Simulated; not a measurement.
Single-point calculation of Mo₂Si₂

System: Mo₂Si₂, multiplicity 3.
Method: UKS PBE with 50 % exact exchange/def2-TZVP.

The geometry comes from this level: PBE0-D4/def2-SVP.

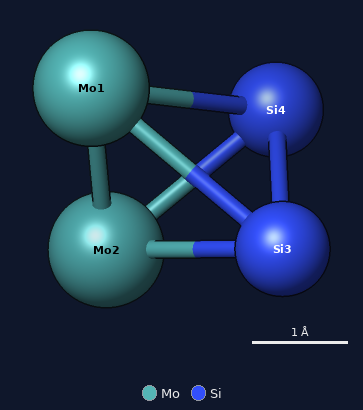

**Figure 1.** The input geometry (ball-and-stick view, seen at a tilt; atoms are numbered from 1 in the order of the input). Sticks mark near contacts. Bond lengths as drawn: Mo–Mo 2.16 Å, Mo–Si 2.36 to 2.63 Å and Si–Si 2.40 Å.

## Key numbers

| quantity | value |
| --- | --- |
| outcome | converged |
| total energy | −19456.6436 eV |
| ⟨S²⟩ | 2.650 |
| SCF solution under orbital rotations | stable |
| HOMO (either spin) | −6.01 eV |
| LUMO (either spin) | −1.55 eV |
| hardware | 2 threads of Arm Neoverse V1, 23 GiB of memory available, shared host |
| wall time | 31 s (CPU time 61 s) |
| peak memory | 0.78 GiB |

## Remarks

⟨S²⟩ is 2.65 against 2.00 for a pure state: the solution is spin-contaminated.

## The input
```yaml
crystal:
  periodic: [false, false, false]
  atoms:
    - {symbol: Mo, position_ang: [0.129545, 0.782533, 1.337969]}
    - {symbol: Mo, position_ang: [-1.208838, -0.471988, 0.206790]}
    - {symbol: Si, position_ang: [1.009131, -1.128285, -0.248754]}
    - {symbol: Si, position_ang: [0.070161, 0.817741, -1.296004]}
basis:
  gaussian: {orbitals: def2-TZVP, initial_orbitals: start.molden}
magnetization: {spin_polarized: true, initial_magnetization: 2}
hamiltonian: {xc: {text: "exchange = 0.50*pbe_x + 0.50*exact_x\ncorrelation = pbe_c"}}
scf: {omitted_lower_state_checks: [starts]}
output: {orbitals: {seedname: orbitals}}
```

Command:
```bash
dft run in.yaml --threads 2 --pin off --events-out ev --progress --plain --max-ram 4352MiB
```

## What the program printed
```
Functional definition: unnamed
  exchange = 0.50*pbe_x + 0.50*exact_x
  correlation = pbe_c
these checks for a lower state are left out or cut short: starts
1414 factors; their error is unknown
mean field evaluation 1: about -19456.0127 eV, gradient 6.9e0 eV
mean field evaluation 2: about -19456.2142 eV, gradient 5.2e-1 eV
mean field evaluation 4: about -19456.6421 eV, gradient 5.9e-1 eV
mean field evaluation 8: about -19456.6435 eV, gradient 5.4e-5 eV
mean field -19456.64353376 eV, -715.0184616791 hartree, gradient 2.4e-5 eV, S^2 2.649925; 0 other end points of the search recorded, 0 dependent functions left out
reference -19456.64355240 eV, -715.0184623639 hartree; 29, 27 occupied and 125, 127 virtual orbitals, 1414 factors
Total energy: -19456.64355240 eV, -715.0184623639 hartree
Checks for a lower state left out: starts
```

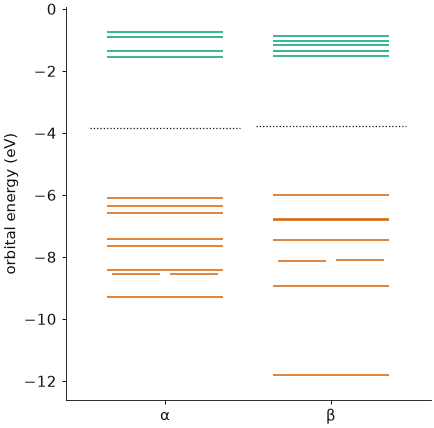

**Figure 2.** Orbital energies near the frontier for α and β spins; the dotted line parts filled from empty levels, and levels within 0.02 eV of each other stand side by side. α: highest filled −6.11 eV, lowest empty −1.55 eV, 4.56 eV apart; β: highest filled −6.01 eV, lowest empty −1.51 eV, 4.50 eV apart.
